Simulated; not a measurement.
Ga₃PN₂: single-point calculation

System: Ga₃PN₂ (Imm2, 6 atoms in the cell).
Method: DFT, PBE, plane waves, PAW, no spin polarisation.

The structure was built on a prototype by a generator; it need not be a known phase. The geometry comes from this level: r2SCAN. It belongs to a series of runs on one base structure; here: basis.ecutwfc = 900.

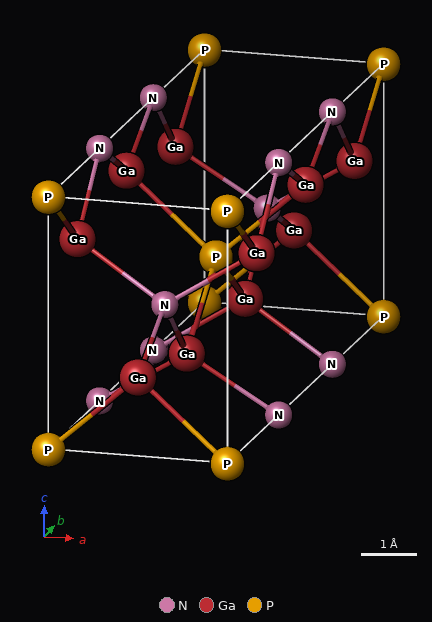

*The input geometry (ball-and-stick view of the cell 2 times as large as that of the calculation, set on its symmetry axes, seen slightly off an axis). An atom can appear more than once, as a periodic image.*

Near neighbours in the periodic cell (some may lie outside the picture): N has 4 Ga at 1.96 to 2.01 Å; Ga has 3 N at 1.96 to 2.01 Å and 1 P at 2.32 Å; P has 4 Ga at 2.27 to 2.32 Å; Ga has 2 N at 1.98 Å and 2 P at 2.27 Å.

Input file
```yaml
crystal:
  lattice:
    - [-1.701028392, 5.124359312, 2.3942793418]
    - [1.701028392, -5.124359312, 2.3942793418]
    - [1.701028392, 5.124359312, -2.3942793418]
  atoms:
    - { symbol: "N", position: [0.3269844868, -0.0008350898, 0.3278195766] }
    - { symbol: Ga, position: [0.5358976799, 0.7222547215, 0.8136429584] }
    - { symbol: "N", position: [0.6713453336, -0.0008350898, 0.6721804234] }
    - { symbol: Ga, position: [0.9086117631, 0.7222547215, 0.1863570416] }
    - { symbol: P, position: [-0.0032984815, -0.0032984815, 0.0] }
    - { symbol: Ga, position: [0.3104592182, 0.8104592182, 0.5] }
kpoints:
  mp_grid: { grid: [6, 6, 6] }
hamiltonian:
  xc: pbe
scf:
  occupations: { method: fixed }
  n_extra_bands: 5
output:
  forces: true
  stress: true
  eigenvalues: true
basis:
  ecutwfc: 900
```

Run on 4 threads of Arm Neoverse V1, 112 GiB of memory available, shared host.

Launched with:
```bash
dft run input.yaml --threads 4 --pin off --max-ram 4608MiB --backend cpu --events-out ev --progress --plain --runs-dir out
```

The program's output
```
basis.fft_grid_basis auto: the FFT boxes are laid along the combinations [[1, 1, 0], [0, 1, 1], [0, 0, 1]] of the cell's own vectors, 4.789, 3.402 and 5.906 Å long. The dense box has 48×36×60 points. Along the cell's own vectors, as sized, it would have 60×60×60, 2.08 times as many. Of the 4 symmetry operations that the crystal satisfies within crystal.symmetry.tolerance (time reversal apart; of a slab, those that keep its plane) the dense box along the cell's own vectors carries 4, and the one as laid loses 3 of those. basis.fft_grid_basis: typed keeps the cell's own vectors: state it where this run's energies or levels are differenced outside the engine with another run's, or held beside a run that keeps those vectors.
scf.n_extra_bands = 5 over 27 filled bands (N_el = 54.0): the run solves 32 bands
Engine: dft, aarch64-unknown-linux-gnu
Pseudopotentials: kind: paw
Pseudopotential: N, paw, valence charge 5, recommended cutoff 420 eV (normal), N.paw
Pseudopotential: Ga, paw, valence charge 13, recommended cutoff 420 eV (normal), Ga.paw
Pseudopotential: P, paw, valence charge 5, recommended cutoff 420 eV (normal), P.paw
Functional definition: PBE
  parameter kappa = 0.804
  parameter beta = 0.06672455060314922
  exchange = pbe_x(kappa = kappa, mu = beta*pi^2/3)
  correlation = pbe_c(beta = beta)
Crystal: 6 atoms, lattice volume = 83.481 Å³
Basis set: ecut = 900 eV, 5103 PW (Γ), FFT grids on a1+a2, a2+a3, a3, exchange–correlation on 96×72×120 points (8 copies of the dense FFT grid, shifted against one another)
Bands: 32, of which v1, the nominal top of the filled ones, is band 27 counted from 1 (26 counted from 0)
Symmetry: 4 space group operations
Space group: Imm2 (ITA 44), of the structure as read, at distance tolerance 4.4e-5 Å
k-points: 46 of 216 (time reversal used)
Non-local potential: N, projectors of the file, l = 0: 2, l = 1: 2, l = 2: 1
Non-local potential: Ga, projectors of the file, l = 0: 2, l = 1: 2, l = 2: 3, l = 3: 1
Non-local potential: P, projectors of the file, l = 0: 2, l = 1: 2, l = 2: 2
PAW form: soft (Blöchl's): semilocal exchange-correlation on the pseudo side does not see the compensation charge
PAW one-centre angular grid: N, 110 points (default); XC on 64 Gauss nodes
PAW one-centre angular grid: Ga, 590 points (default); XC on 64 Gauss nodes
PAW one-centre angular grid: P, 110 points (default); XC on 64 Gauss nodes
Initial density: superposition of atomic densities (neutral atoms: chi_scale 0, normalization atom), corrected by the library's trained network
Initial wavefunctions: pseudopotential atomic-orbital guess
Functional: x = pbe(κ = 0.804, μ = 0.2195149727645171), c = pbe(β = 0.06672455060314922)
SCF iter   1: F=—  HF=-12874.402431 eV  |F-HF|=—  |Δ(HF+E_count)|=         —  Δρ=1.84e-3  dr2=1.34e-3  ethr=1.77e-3  ⟨swp⟩=5.8  Hψ=6261  notcnv=0  defer=129
preconditioner: auto → Resta (q_TF=auto, 2.537 Å⁻¹)  ε∞=5.0  [insulator: Δε(μ)=0.153 eV  Ē_g=14.904 eV  n_scr=20 (ndim 8)  ℏωp=29.9 eV  f_vac=0.000  ε∞_Penn≈5.0]
SCF iter   2: F=—  HF=-12874.402160 eV  |F-HF|=—  |Δ(HF+E_count)|=   2.70e-4  Δρ=1.02e-3  dr2=4.59e-4  ethr=2.48e-6  ⟨swp⟩=3.1  Hψ=3489  notcnv=0  defer=138
SCF iter   3: F=—  HF=-12874.402331 eV  |F-HF|=—  |Δ(HF+E_count)|=   1.71e-4  Δρ=2.66e-4  dr2=4.91e-5  ethr=8.51e-7  ⟨swp⟩=2.0  Hψ=2762  notcnv=0  defer=138
SCF iter   4: F=—  HF=-12874.402328 eV  |F-HF|=—  |Δ(HF+E_count)|=   3.03e-6  Δρ=1.05e-4  dr2=9.41e-6  ethr=9.09e-8  ⟨swp⟩=2.3  Hψ=2755  notcnv=0  defer=137
SCF iter   5: F=—  HF=-12874.402332 eV  |F-HF|=—  |Δ(HF+E_count)|=   3.48e-6  Δρ=3.49e-5  dr2=1.27e-6  ethr=1.74e-8  ⟨swp⟩=2.3  Hψ=2229  notcnv=0  defer=137
SCF iter   6: F=-12874.402332 eV  HF=-12874.402332 eV  |F-HF|=2.53e-8  |Δ(HF+E_count)|=   5.79e-7  Δρ=1.22e-5  dr2=8.46e-8  ethr=1.85e-10  ⟨swp⟩=13.3  Hψ=11752  notcnv=0
SCF 1 converged in 6 iterations: F = -12874.402332 eV  dr2 = 8.46e-8
  greatest PAW one-centre occupation: 0.995 electrons in one spin orbital (limit 2), on the Ga atom at site 1 (counted from 0), in its partial waves of l = 2
```

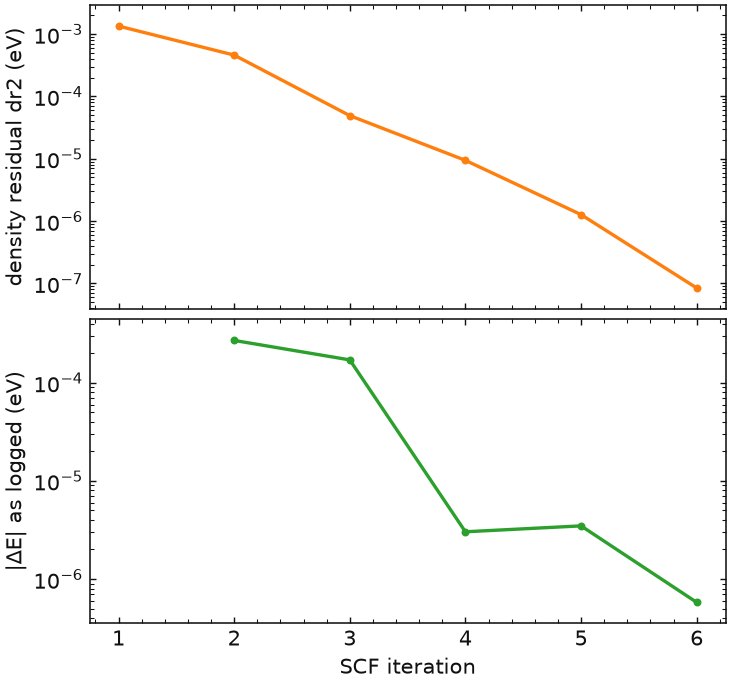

*Convergence of the self-consistent field: density residual dr2 and size of the energy change against the SCF iteration.*

The residual falls at every step.

```
SCF converged after 6 iterations
Free energy (F): -12874.402332 eV
Harris-Foulkes:  -12874.402332 eV  (|F-HF|=2.53e-8)
Internal energy: -12874.402332 eV  (E = F + TS)
E sigma→0 (E₀):  -12874.402332 eV
Fermi energy:    9.948216 eV
--- Per-component energies (eV) ---
  E_band       = -72.717814
  E_kinetic    = 679.006562
  E_local      = -6247.564706  (includes V_loc(G=0)·N_el)
  E_nonlocal   = 1409.399807
  E_hartree    = 2884.479283
  E_xc         = -388.289683
  E_vxc        = -387.151445  (∫ρ·V_xc dr)
  E_paw        = -6799.730623  (= ΣΔE_a)
  E_vpaw       = -1295.380807  (= ΣTr[D̂ρ^β])
  E_aug_tail   = -0.000002  (compensation charges beyond the density's cutoff)
  E_ewald      = -4411.702971
  E_smearing   = -0.000000  (= −TS)
  E_closure    = -0.000000  (closes the sum)
  Σ components = -12874.402332   (vs F -12874.402332, Δ=0.00e0)
--- Forces (eV/Å), atoms counted from 1 ---
  atom   1  N      0.00000000     0.00615393     0.03600626
  atom   2  Ga     0.00000000     0.02532150    -0.01919676
  atom   3  N     -0.00000000    -0.00615393     0.03600626
  atom   4  Ga    -0.00000000    -0.02532150    -0.01919676
  atom   5  P      0.00000000    -0.00000000    -0.06782190
  atom   6  Ga     0.00000000    -0.00000000     0.03418821
  max |Σ_I F_I| component: 1.47e-5 eV/Å
--- Stress (GPa, compression-positive) ---
        4.312344      -0.000000      -0.000000
       -0.000000       4.438305       0.000000
       -0.000000       0.000000       4.455839
  P = ⅓ Tr σ = 4.4022 GPa (44.022 kbar)
--- Band table (eV; the first three rows and the last of 46) ---
  k-point 0: bands = ["-6.8486", "-6.3161", "-5.1928", "-5.1778", "-5.1512", "-5.0584", "-5.0516", "-5.0156", "-5.0155", "-4.9784", "-4.9689", "-4.9589", "-4.9535", "-4.9499", "-4.8562", "-4.8228", "-3.3395", "-0.9608", "2.8163", "2.8317", "4.4406", "4.6215", "6.1222", "7.1023", "8.7043", "8.7374", "9.8486", "10.1018", "12.6444", "13.4725", "14.6629", "15.3682"]
  k-point 1: bands = ["-6.7404", "-6.3122", "-5.1995", "-5.1717", "-5.1178", "-5.0656", "-5.0497", "-5.0289", "-5.0205", "-4.9913", "-4.9855", "-4.9524", "-4.9089", "-4.8747", "-4.8355", "-4.7621", "-3.2991", "-0.8239", "2.8306", "2.9174", "4.7048", "4.9620", "5.3533", "6.1724", "7.9514", "8.2364", "8.5773", "11.3928", "13.4466", "13.8249", "15.1032", "15.2834"]
  k-point 2: bands = ["-6.5437", "-6.3196", "-5.2183", "-5.1432", "-5.0964", "-5.0728", "-5.0539", "-5.0280", "-4.9945", "-4.9805", "-4.9716", "-4.9384", "-4.8788", "-4.8592", "-4.8547", "-4.2877", "-3.2871", "-0.6252", "2.6723", "2.8171", "4.7221", "5.0315", "5.5186", "5.6249", "6.3733", "7.1567", "8.0497", "12.2222", "12.9784", "13.5208", "14.0424", "14.3423"]
  k-point 45: bands = ["-6.6342", "-6.4326", "-5.2371", "-5.1745", "-5.1084", "-5.1003", "-5.0294", "-5.0174", "-5.0026", "-4.9928", "-4.9722", "-4.9386", "-4.9206", "-4.8699", "-4.8104", "-4.5454", "-4.0741", "-1.5308", "2.5037", "4.6546", "5.1751", "5.7529", "6.2055", "6.8083", "7.2413", "7.5533", "9.9482", "10.6466", "12.7848", "13.0062", "14.2863", "14.4747"]
```

Key numbers

- outcome: converged
- space group (tolerance 0.01 Å): Imm2 (44)
- electrons treated: 54
- free energy: −12874.4023 eV
- Fermi energy: 9.948 eV
- gap on the k-point mesh: 0.15 eV
- pressure: 4.40 GPa
- largest force (length of the vector): 0.068 eV/Å
- wall time: 12 s (CPU time 47 s)
- peak memory: 0.68 GiB

Notes

Settings chosen away from the usual ones: basis.ecutwfc = 900.
